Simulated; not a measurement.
**C11H10O3Ti (TiCp2(CO3)) (charge −1, doublet): density, localisation and related maps**

The calculation's input:

```
crystal:
  periodic: [false, false, false]
  atoms:
    - {symbol: Ti, position_ang: [0.268585, -0.003741, -0.003586]}
    - {symbol: C, position_ang: [-1.642942, 0.066239, 1.439506]}
    - {symbol: C, position_ang: [-0.790701, 1.141529, 1.815803]}
    - {symbol: C, position_ang: [0.399071, 0.573695, 2.350854]}
    - {symbol: C, position_ang: [0.288369, -0.833499, 2.289176]}
    - {symbol: C, position_ang: [-0.968783, -1.158576, 1.713150]}
    - {symbol: H, position_ang: [-2.636055, 0.165606, 1.000690]}
    - {symbol: H, position_ang: [-1.006609, 2.206310, 1.714778]}
    - {symbol: H, position_ang: [1.289512, 1.128314, 2.645131]}
    - {symbol: H, position_ang: [1.082238, -1.541350, 2.525894]}
    - {symbol: H, position_ang: [-1.345814, -2.162974, 1.512665]}
    - {symbol: C, position_ang: [-1.562021, -0.510995, -1.543540]}
    - {symbol: C, position_ang: [-0.385519, -1.155449, -2.001823]}
    - {symbol: C, position_ang: [0.545954, -0.140558, -2.360201]}
    - {symbol: C, position_ang: [-0.056589, 1.122295, -2.124532]}
    - {symbol: C, position_ang: [-1.356882, 0.895894, -1.612876]}
    - {symbol: H, position_ang: [-2.455485, -1.009375, -1.164539]}
    - {symbol: H, position_ang: [-0.202698, -2.229989, -2.034769]}
    - {symbol: H, position_ang: [1.575855, -0.306447, -2.675495]}
    - {symbol: H, position_ang: [0.439702, 2.087487, -2.226581]}
    - {symbol: H, position_ang: [-2.060834, 1.662965, -1.284519]}
    - {symbol: O, position_ang: [1.953201, 1.086465, 0.026640]}
    - {symbol: C, position_ang: [2.724770, 0.000884, 0.007171]}
    - {symbol: O, position_ang: [3.947311, 0.002594, 0.003346]}
    - {symbol: O, position_ang: [1.956365, -1.087334, -0.012320]}
basis:
  gaussian: {orbitals: def2-TZVP, fitting: {mean_field: def2-universal-jkfit}, initial_orbitals: start.molden}
total_charge: -1
magnetization: {spin_polarized: true, initial_magnetization: 1}
hamiltonian: {xc: pbe0, dispersion: d4}
scf: {omitted_lower_state_checks: [starts]}
output: {orbitals: {seedname: orbitals}}
```

Run with:

```sh
dft run in.yaml --threads 2 --pin off --events-out ev --progress --plain --max-ram 32768MiB --backend cuda --devices 0, --max-vram 18GiB
```

Geometry: r2SCAN-D4/def2-SVP.

Computed with UKS PBE0-D4/def2-TZVP.

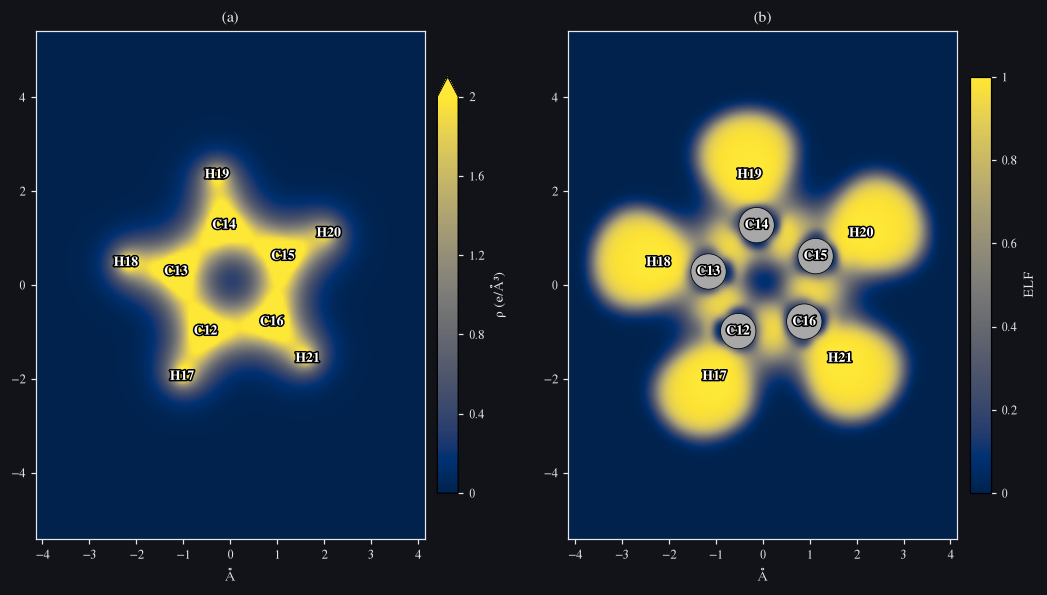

Figure 1. (a) total electron density; (b) ELF on the plane of atoms C13, C12 and H17. Grey discs cover the atomic cores in the ELF map.

Describe what can be read from this map.

The plane passes through C and H nuclei.
C–C (1.42 Å): ρ at the midpoint is about 2 e/Å³; the ELF peaks at about 0.95 between the atoms (a covalent bond).
C–H (1.09 Å): ρ is about 2 e/Å³ halfway; the ELF climbs to about 1 towards the hydrogen, as it does in any bond to H; a covalent bond by its length.

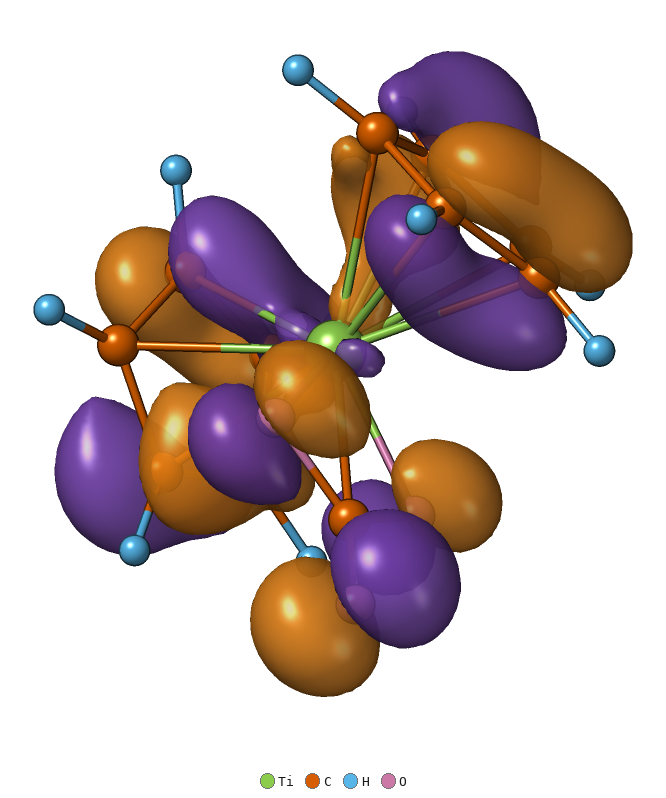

Figure 2. The HOMO−1 (α) at ±0.1 Å⁻³ᐟ² (orange and purple are the two phases), seen at an oblique angle.

What is the character of this orbital?

Its weight (Hirshfeld) is mainly on O24 (about 15 %), C14 (about 10 %), C4 (about 10 %), O25 (about 10 %), C2 (about 10 %) and O22 (about 10 %). Its energy is −2.47 eV.

Time and hardware: the PBE0-D4/def2-TZVP single point behind this (25 atoms in its input) took 7 s of wall time on one NVIDIA H100 GPU, with 2 threads of AMD EPYC 7R13. The host and GPU were shared with other jobs. The program was a development build.
